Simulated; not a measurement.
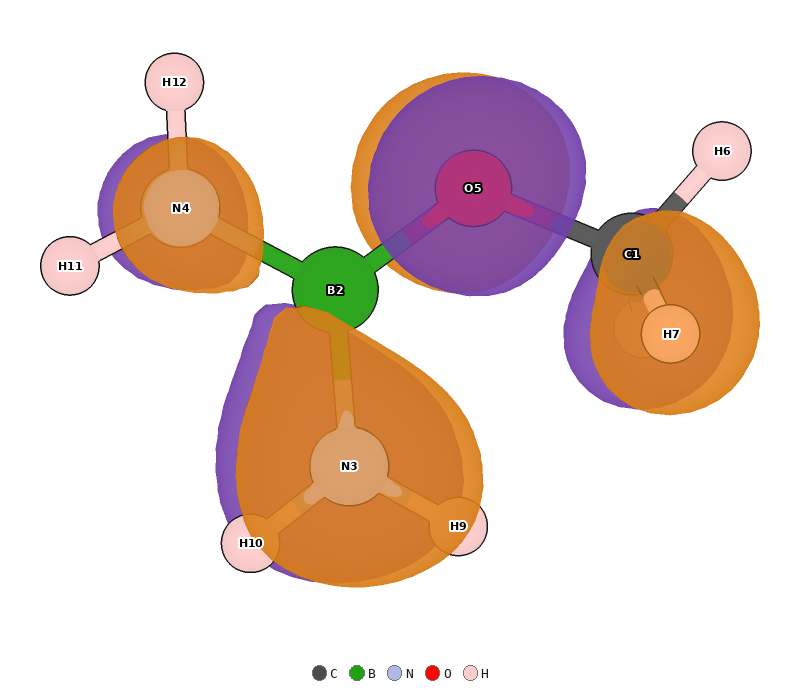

Figure 1: CH$_{7}$BN$_{2}$O. The HOMO−1 at ±0.1 Å⁻³ᐟ² (orange and purple are the two phases), seen across its widest extent.

Geometry: PBE0-D4/def2-SVP.

These are results of isolated molecule in a Gaussian basis; Kohn-Sham density functional theory, functional PBE0, not measurements.

```yaml
atoms:
  - { symbol: C, position_ang: [0.8190, 1.6036, -0.2003] }
  - { symbol: B, position_ang: [-0.4664, -0.4192, 0.1255] }
  - { symbol: N, position_ang: [0.6528, -1.2424, -0.1809] }
  - { symbol: N, position_ang: [-1.7362, -0.9555, 0.4605] }
  - { symbol: O, position_ang: [-0.3724, 0.9600, 0.1124] }
  - { symbol: H, position_ang: [0.6615, 2.6919, -0.1478] }
  - { symbol: H, position_ang: [1.6342, 1.3510, 0.5054] }
  - { symbol: H, position_ang: [1.1715, 1.3675, -1.2233] }
  - { symbol: H, position_ang: [1.5610, -0.8770, -0.4216] }
  - { symbol: H, position_ang: [0.6124, -2.2501, -0.1793] }
  - { symbol: H, position_ang: [-1.9488, -1.9391, 0.5093] }
  - { symbol: H, position_ang: [-2.5116, -0.3461, 0.6739] }
```

Where does this orbital lie, and at what energy?

Its weight (Hirshfeld) is mainly on O5 (about 40 %), N3 (about 30 %) and C1 (about 5 %). Its energy is −7.55 eV.

A run of the calculation behind this (12 atoms in its input) took 8.7 s (wall time) on 2 threads of Arm Neoverse V2. The command was `dft run input.yaml --threads 2 --pin off --max-ram 5220MiB --events-out events.jsonl --progress --plain --runs-dir runs`. The host was shared with other jobs. The program was a development build.
